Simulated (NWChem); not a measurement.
NMR shielding calculation, with input and output: BH3S (part 1 of 4)

System: BH3S.
Method: PBE/2ZaPa-NR, RKS, dispersion D3(0) (NWChem 7.3.0).

The geometry comes from this level: PBE0-D4/def2-TZVP.

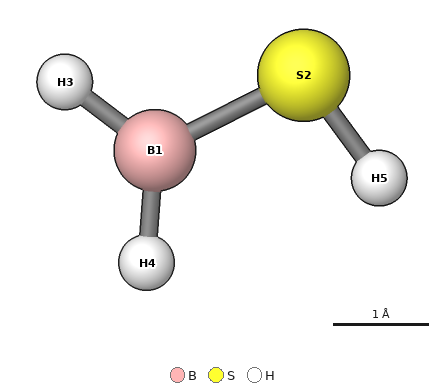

Figure 1. The structure as given in the input (ball-and-stick view, seen on its broad side; atoms are numbered from 1 in the order of the input). Bond lengths as drawn: B–H 1.19 Å, B–S 1.76 Å and H–S 1.34 Å.

Input file
```
START bh3s
TITLE "BH3S nmr"
memory 2200 mb
charge 0

GEOMETRY noautosym nocenter noautoz
   B    -0.392100   -0.421000    0.088100
   S     0.161700    1.236900   -0.154300
   H    -1.562900   -0.556400    0.264200
   H     0.367100   -1.337600    0.074200
   H     1.476100    1.004400   -0.313600
END

BASIS spherical
   * library 2ZaPa-NR
END

DFT
   xc xpbe96 cpbe96
   disp vdw 3
   grid medium
   mulliken
END

PROPERTY
   shielding
END

TASK dft property
```

Machine: 1 thread of Intel Xeon @ 2.50GHz (Skylake/Cascade Lake), 12 GiB of memory available, shared host.

Run as:
```bash
nwchem bh3s.nw > bh3s.out
```

Log
```
Northwest Computational Chemistry Package (NWChem) 7.3.0
             --------------------------------------------------------

           Job information
           ---------------

    nwchem branch   = 7.3.0
    use scalapack   = T
    input           = bh3s.nw
    prefix          = bh3s.
    data base       = ./bh3s.db
    status          = startup
    nproc           =        1

           Memory information
           ------------------

    heap     =     72089600 doubles =      550.0 Mbytes
    stack    =     72089597 doubles =      550.0 Mbytes
    global   =    144179200 doubles =     1100.0 Mbytes (distinct from heap & stack)
    total    =    288358397 doubles =     2200.0 Mbytes
    verify   = yes
    hardfail = no

           Directory information
           ---------------------

  0 permanent = .
  0 scratch   = .

                                NWChem Input Module
                                -------------------

                                     BH3S nmr
                                     --------

 Scaling coordinates for geometry "geometry" by  1.889725989
 (inverse scale =  0.529177249)

                             Geometry "geometry" -> ""
                             -------------------------

 Output coordinates in angstroms (scale by  1.889725989 to convert to a.u.)

  No.       Tag          Charge          X              Y              Z
 ---- ---------------- ---------- -------------- -------------- --------------
    1 B                    5.0000    -0.39210000    -0.42100000     0.08810000
    2 S                   16.0000     0.16170000     1.23690000    -0.15430000
    3 H                    1.0000    -1.56290000    -0.55640000     0.26420000
    4 H                    1.0000     0.36710000    -1.33760000     0.07420000
    5 H                    1.0000     1.47610000     1.00440000    -0.31360000

      Atomic Mass
      -----------

      B                 11.009310
      S                 31.972070
      H                  1.007825

 Effective nuclear repulsion energy (a.u.)      43.0705520839

            Nuclear Dipole moment (a.u.)
            ----------------------------
        X                 Y               Z
 ---------------- ---------------- ----------------
     1.7139814716    31.7394597590    -3.7860660181

            XYZ format geometry
            -------------------
     5
 geometry
 B                    -0.39210000    -0.42100000     0.08810000
 S                     0.16170000     1.23690000    -0.15430000
 H                    -1.56290000    -0.55640000     0.26420000
 H                     0.36710000    -1.33760000     0.07420000
 H                     1.47610000     1.00440000    -0.31360000

 ==============================================================================
                                internuclear distances
 ------------------------------------------------------------------------------
       center one      |      center two      | atomic units |  angstroms
 ------------------------------------------------------------------------------
    2 S                |   1 B                |     3.33476  |     1.76468
    3 H                |   1 B                |     2.25196  |     1.19169
    4 H                |   1 B                |     2.24928  |     1.19027
    5 H                |   2 S                |     2.54031  |     1.34428
 ------------------------------------------------------------------------------
                         number of included internuclear distances:          4
 ==============================================================================

 ==============================================================================
                                 internuclear angles
 ------------------------------------------------------------------------------
        center 1       |       center 2       |       center 3       |  degrees
 ------------------------------------------------------------------------------
    2 S                |   1 B                |   3 H                |   115.81
    2 S                |   1 B                |   4 H                |   121.45
    3 H                |   1 B                |   4 H                |   122.74
    1 B                |   2 S                |   5 H                |    99.24
 ------------------------------------------------------------------------------
                            number of included internuclear angles:          4
 ==============================================================================

 Summary of "ao basis" -> "" (spherical)
 ------------------------------------------------------------------------------
       Tag                 Description            Shells   Functions and Types
 ---------------- ------------------------------  ------  ---------------------
 *                          2ZaPa-NR                  on all atoms

  pbe96 is a nonlocal functional; adding pw91lda local functional.
                              NWChem Property Module
                              ----------------------

                                     BH3S nmr

  itol2e modified to match energy
  convergence criterion.

                                 NWChem DFT Module
                                 -----------------

                                     BH3S nmr

                      Basis "ao basis" -> "ao basis" (spherical)
                      -----
  [basis functions not shown]

 Summary of "ao basis" -> "ao basis" (spherical)
 ------------------------------------------------------------------------------
       Tag                 Description            Shells   Functions and Types
 ---------------- ------------------------------  ------  ---------------------
 B                          2ZaPa-NR                 8       18   4s3p1d
 S                          2ZaPa-NR                11       27   5s4p2d
 H                          2ZaPa-NR                 4        6   3s1p

 Summary of "ao basis" -> "ao basis" (spherical)
 ------------------------------------------------------------------------------
       Tag                 Description            Shells   Functions and Types
 ---------------- ------------------------------  ------  ---------------------
 B                          2ZaPa-NR                 8       18   4s3p1d
 S                          2ZaPa-NR                11       27   5s4p2d
 H                          2ZaPa-NR                 4        6   3s1p

  Caching 1-el integrals
  itol2e modified to match energy
  convergence criterion.

            General Information
            -------------------
          SCF calculation type: DFT
          Wavefunction type:  closed shell.
          No. of atoms     :     5
          No. of electrons :    24
           Alpha electrons :    12
            Beta electrons :    12
          Charge           :     0
          Spin multiplicity:     1
          Use of symmetry is: off; symmetry adaption is: off
          Maximum number of iterations:  50
          AO basis - number of functions:    63
                     number of shells:    31
          Convergence on energy requested:  1.00D-07
          Convergence on density requested:  1.00D-05
          Convergence on gradient requested:  5.00D-04

              XC Information
              --------------
          PerdewBurkeErnzerhof Exchange Functional  1.000
            Perdew 1991 LDA Correlation Functional  1.000 local
           PerdewBurkeErnz. Correlation Functional  1.000 non-local

             Grid Information
             ----------------
          Grid used for XC integration:  fine
          Radial quadrature: Mura-Knowles
          Angular quadrature: Lebedev.
          Tag              B.-S. Rad. Rad. Pts. Rad. Cut. Ang. Pts.
          ---              ---------- --------- --------- ---------
          B                   0.85       70          14.0       590
          S                   1.00      123          13.0       770
          H                   0.35       60          15.0       590
          Grid pruning is: on
          Number of quadrature shells:   373
          Spatial weights used:  Erf1

          Convergence Information
          -----------------------
          Convergence aids based upon iterative change in
          total energy or number of iterations.
          Levelshifting, if invoked, occurs when the
          HOMO/LUMO gap drops below (HL_TOL):  1.00D-02
          DIIS, if invoked, will attempt to extrapolate
          using up to (NFOCK): 10 stored Fock matrices.

                    Damping( 0%)  Levelshifting(0.5)       DIIS
                  --------------- ------------------- ---------------
          dE  on:    start            ASAP                start
          dE off:    2 iters         50 iters            50 iters

      Screening Tolerance Information
      -------------------------------
          Density screening/tol_rho:  1.00D-11
          AO Gaussian exp screening on grid/accAOfunc:  16
          CD Gaussian exp screening on grid/accCDfunc:  20
          XC Gaussian exp screening on grid/accXCfunc:  20
          Schwarz screening/accCoul:  1.00D-08

      Dispersion Parameters
      ---------------------

             DFT-D3 Model
          s6 scale factor  :        1.000000000000
          s8 scale factor  :        0.722000000000
          sr6 scale factor :        1.217000000000
          sr8 scale factor :        1.000000000000
              vdW contrib  :       -0.000498931606

      Superposition of Atomic Density Guess
      -------------------------------------

 Sum of atomic energies:        -423.50240882

      Non-variational initial energy
      ------------------------------

 Total energy =    -424.176514
 1-e energy   =    -668.360055
 2-e energy   =     201.112989
 HOMO         =      -0.365885
 LUMO         =      -0.020125

   Time after variat. SCF:      0.7

     ---------------------------------------------
      Total Density - Mulliken Population Analysis
     ---------------------------------------------

    Atom       Charge   Shell Charges
 -----------   ------   -------------------------------------------------------
    1 B    5     4.94   2.00  1.55 -0.36 -0.03  2.12 -0.41  0.01  0.06
    2 S   16    16.19   2.00  2.00  1.90  0.01 -0.13  6.00  4.67 -0.00 -0.31  0.00  0.04
    3 H    1     1.04   1.31  0.02 -0.30  0.01
    4 H    1     1.03   1.31  0.02 -0.30  0.01
    5 H    1     0.80   1.04  0.01 -0.27  0.03
   Time prior to 1st pass:      0.7

 Grid_pts file          = ./bh3s.gridpts.0
 Record size in doubles =  12289        No. of grid_pts per rec  =   3070
 Max. records in memory =    104        Max. recs in file   = *********

           Memory utilization after 1st SCF pass:
           Heap Space remaining (MW):       37.25            37251240
          Stack Space remaining (MW):       72.09            72089084

   convergence    iter        energy       DeltaE   RMS-Dens  Diis-err    time
 ---------------- ----- ----------------- --------- --------- ---------  ------
 d= 0,ls=0.0,diis     1   -424.6010060072 -4.68D+02  2.21D-02  2.17D-01     2.2
 d= 0,ls=0.0,diis     2   -424.6041269492 -3.12D-03  1.51D-02  1.39D-01     3.6
 d= 0,ls=0.0,diis     3   -424.6181859056 -1.41D-02  7.14D-03  5.60D-02     5.0
 d= 0,ls=0.0,diis     4   -424.6276990180 -9.51D-03  1.57D-03  3.72D-03     6.4
 d= 0,ls=0.0,diis     5   -424.6283378751 -6.39D-04  2.95D-04  5.87D-05     7.8
  Resetting Diis
 d= 0,ls=0.0,diis     6   -424.6283457157 -7.84D-06  9.44D-05  7.78D-06     9.2
 d= 0,ls=0.0,diis     7   -424.6283470157 -1.30D-06  4.21D-05  4.81D-07    10.6
 d= 0,ls=0.0,diis     8   -424.6283469605  5.52D-08  2.72D-05  7.99D-07    12.0
 d= 0,ls=0.0,diis     9   -424.6283470844 -1.24D-07  4.59D-06  2.61D-08    13.4
 d= 0,ls=0.0,diis    10   -424.6283470886 -4.16D-09  1.13D-06  1.93D-09    14.8

         Total DFT energy =     -424.628347088554
      One electron energy =     -669.976820341060
           Coulomb energy =      232.889057014551
    Exchange-Corr. energy =      -30.610636914332
 Nuclear repulsion energy =       43.070552083893

    Dispersion correction =       -0.000498931606

 Numeric. integr. density =       23.999999790656

     Total iterative time =     14.1s

                       DFT Final Molecular Orbital Analysis
                       ------------------------------------

 Vector    1  Occ=2.000000D+00  E=-8.807362D+01
              MO Center=  1.6D-01,  1.2D+00, -1.5D-01, r^2= 3.6D-03
   Bfn.  Coefficient  Atom+Function         Bfn.  Coefficient  Atom+Function
  ----- ------------  ---------------      ----- ------------  ---------------
    19      0.999609  2 S  s

 Vector    2  Occ=2.000000D+00  E=-7.694204D+00
              MO Center=  1.6D-01,  1.2D+00, -1.5D-01, r^2= 7.7D-02
   Bfn.  Coefficient  Atom+Function         Bfn.  Coefficient  Atom+Function
  ----- ------------  ---------------      ----- ------------  ---------------
    20      1.034595  2 S  s                 19     -0.276823  2 S  s
    21      0.035240  2 S  s

 Vector    3  Occ=2.000000D+00  E=-6.536832D+00
              MO Center= -3.9D-01, -4.2D-01,  8.8D-02, r^2= 4.1D-02
   Bfn.  Coefficient  Atom+Function         Bfn.  Coefficient  Atom+Function
  ----- ------------  ---------------      ----- ------------  ---------------
     1      0.999487  1 B  s

 Vector    4  Occ=2.000000D+00  E=-5.715341D+00
              MO Center=  1.6D-01,  1.2D+00, -1.5D-01, r^2= 6.9D-02
   Bfn.  Coefficient  Atom+Function         Bfn.  Coefficient  Atom+Function
  ----- ------------  ---------------      ----- ------------  ---------------
    24      0.973764  2 S  px                25      0.149885  2 S  py
    26     -0.150171  2 S  pz

 Vector    5  Occ=2.000000D+00  E=-5.709923D+00
              MO Center=  1.6D-01,  1.2D+00, -1.5D-01, r^2= 6.9D-02
   Bfn.  Coefficient  Atom+Function         Bfn.  Coefficient  Atom+Function
  ----- ------------  ---------------      ----- ------------  ---------------
    25      0.980570  2 S  py                24     -0.162588  2 S  px
    26     -0.075264  2 S  pz

 Vector    6  Occ=2.000000D+00  E=-5.709209D+00
              MO Center=  1.6D-01,  1.2D+00, -1.5D-01, r^2= 6.9D-02
   Bfn.  Coefficient  Atom+Function         Bfn.  Coefficient  Atom+Function
  ----- ------------  ---------------      ----- ------------  ---------------
    26      0.982788  2 S  pz                24      0.136469  2 S  px
    25      0.098062  2 S  py

 Vector    7  Occ=2.000000D+00  E=-6.939116D-01
              MO Center=  3.1D-01,  9.6D-01, -1.5D-01, r^2= 1.1D+00
   Bfn.  Coefficient  Atom+Function         Bfn.  Coefficient  Atom+Function
  ----- ------------  ---------------      ----- ------------  ---------------
    21      0.954129  2 S  s                 58      0.312198  5 H  s
    20     -0.307364  2 S  s                  2      0.259405  1 B  s
     6      0.149730  1 B  py                60     -0.148820  5 H  s
    28     -0.122516  2 S  py                23     -0.116832  2 S  s
     3     -0.093753  1 B  s                 27      0.086011  2 S  px

 Vector    8  Occ=2.000000D+00  E=-4.599051D-01
              MO Center= -1.0D-01,  1.5D-01, -9.5D-03, r^2= 2.4D+00
   Bfn.  Coefficient  Atom+Function         Bfn.  Coefficient  Atom+Function
  ----- ------------  ---------------      ----- ------------  ---------------
     2      0.682570  1 B  s                 27     -0.421638  2 S  px
    58     -0.384793  5 H  s                 46      0.352365  3 H  s
    28     -0.288504  2 S  py                52      0.275679  4 H  s
    21     -0.164202  2 S  s                  1     -0.155132  1 B  s
     3     -0.144361  1 B  s                 48     -0.137625  3 H  s

 Vector    9  Occ=2.000000D+00  E=-3.866732D-01
              MO Center=  2.1D-01,  2.4D-01, -6.2D-02, r^2= 2.5D+00
   Bfn.  Coefficient  Atom+Function         Bfn.  Coefficient  Atom+Function
  ----- ------------  ---------------      ----- ------------  ---------------
    27      0.571759  2 S  px                52      0.445211  4 H  s
    58      0.441011  5 H  s                 21     -0.343021  2 S  s
     6     -0.333693  1 B  py                 2      0.276785  1 B  s
     5      0.171509  1 B  px                24     -0.155760  2 S  px
    54     -0.152478  4 H  s                 28     -0.140132  2 S  py
```

Timing: the NWChem run behind this (5 atoms in its input) took 33 s of wall time on one thread of Intel Xeon Platinum 8259CL (Skylake/Cascade Lake). The machine was shared with other jobs.
